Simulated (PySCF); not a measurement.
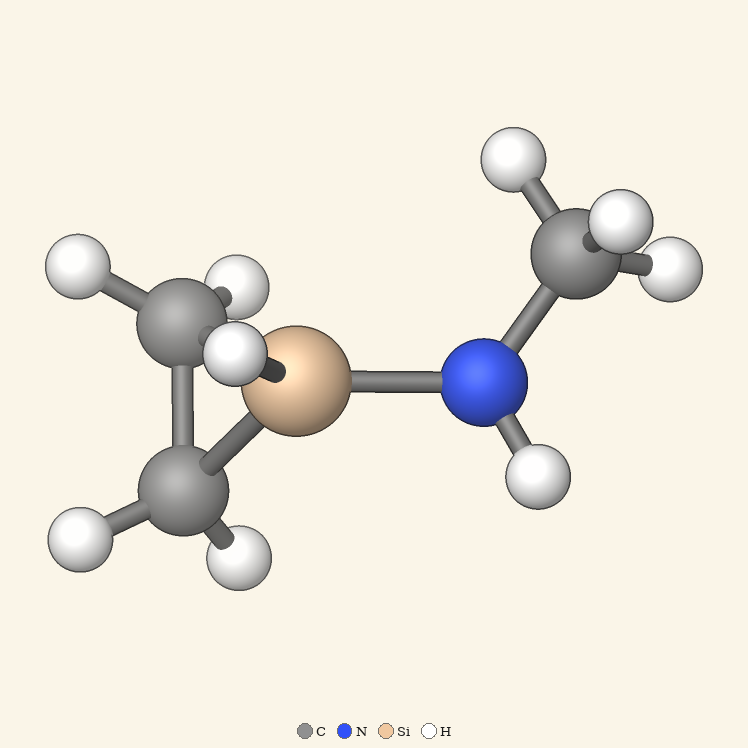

Source: calculation with PySCF.

The picture shows a molecular structure as a ball-and-stick model. Every bond is drawn as one stick, whatever its order.

Description:

The molecule is C3H9NSi. SMILES: `CN[SiH]1CC1`. Independent rings (smallest set): 1 of 3 members. Among its groups: Si–H bond, Si–N bond. The point group is C1. Coordination, clear cases only: 1 C tetrahedral.

The PBE0-D3(BJ)/def2-SVP geometry optimisation behind this (14 atoms in its input) took 48 s (wall time) on one thread of Arm Neoverse V1, with a peak memory of 0.51 GiB. The host was shared, so the time is rough.
